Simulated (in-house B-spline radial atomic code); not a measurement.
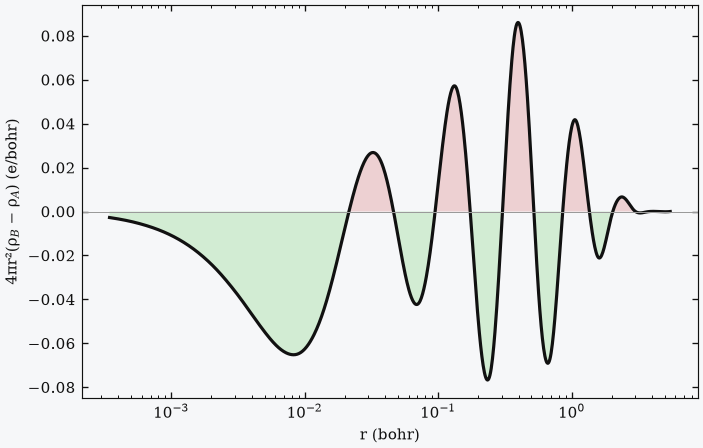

The Ce⁶⁺ ion in [Kr] 4d10 5s2 5p4 (high spin) was computed by two methods: LDA (VWN5); PBEsol. Both runs are scalar-relativistic, spin-polarised and spherical. Computed with an in-house B-spline radial code.

The plot shows the radial density of run B less that of run A; on the logarithmic r axis, areas aren't charges.

A is PBEsol and B is LDA (VWN5).

How do the two densities differ?

B holds 0.032 electrons more than A where the difference is positive (most at r = 0.40 bohr) and as many fewer where it is negative (most at r = 0.23 bohr), out of 52 electrons.

Time and hardware: of two timed runs behind this, the shorter took 0.25 s of wall time and the longer 0.26 s, on one thread (processor not recorded).
